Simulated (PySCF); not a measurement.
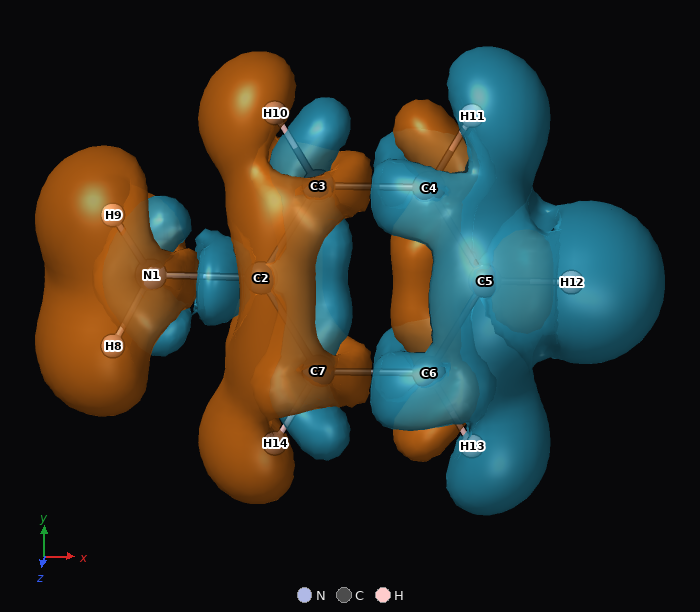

C$_{6}$H$_{7}$N, SMILES `Nc1ccccc1`. Change of the electron density in a uniform field of 0.41 V/Å, surfaces at ±0.002 e/Å³ (light blue: gain, orange: loss).

Computed with PySCF, r2SCAN/def2-SVP, geometry: GFN2-xTB. No frequency check shows the geometry to be a minimum. A basis without diffuse functions makes polarisabilities too small.

Cartesian coordinates (Å):

```
N1      -2.3094   -0.0000   -0.0724
C2      -0.9297    0.0000    0.0007
C3      -0.2191    1.2004    0.0022
C4       1.1617    1.1958    0.0013
C5       1.8606   -0.0000    0.0012
C6       1.1617   -1.1957    0.0013
C7      -0.2190   -1.2004    0.0022
H8      -2.7703   -0.8470    0.2188
H9      -2.7704    0.8469    0.2188
H10     -0.7617    2.1355    0.0022
H11      1.6967    2.1344    0.0046
H12      2.9400    0.0000    0.0027
H13      1.6968   -2.1344    0.0046
H14     -0.7617   -2.1355    0.0022
```

> Along which Cartesian direction does the field point?

Along −x: electrons gather on the +x side, against the field.

> How large is the response?

The induced dipole is 1.91 D (along the field); α along this axis, from the fields in both directions, is 93 bohr³ (13.7 Å³).

> Which atoms gain and lose the most charge?

Electrons gather most on C5 (Hirshfeld charge changes by −0.023 e) and leave N1 most (+0.020 e); 0.142 electrons are displaced in all.

Run time: 120 s on 1 thread of Arm Neoverse V2, with other jobs on the host, peak memory 0.59 GiB.
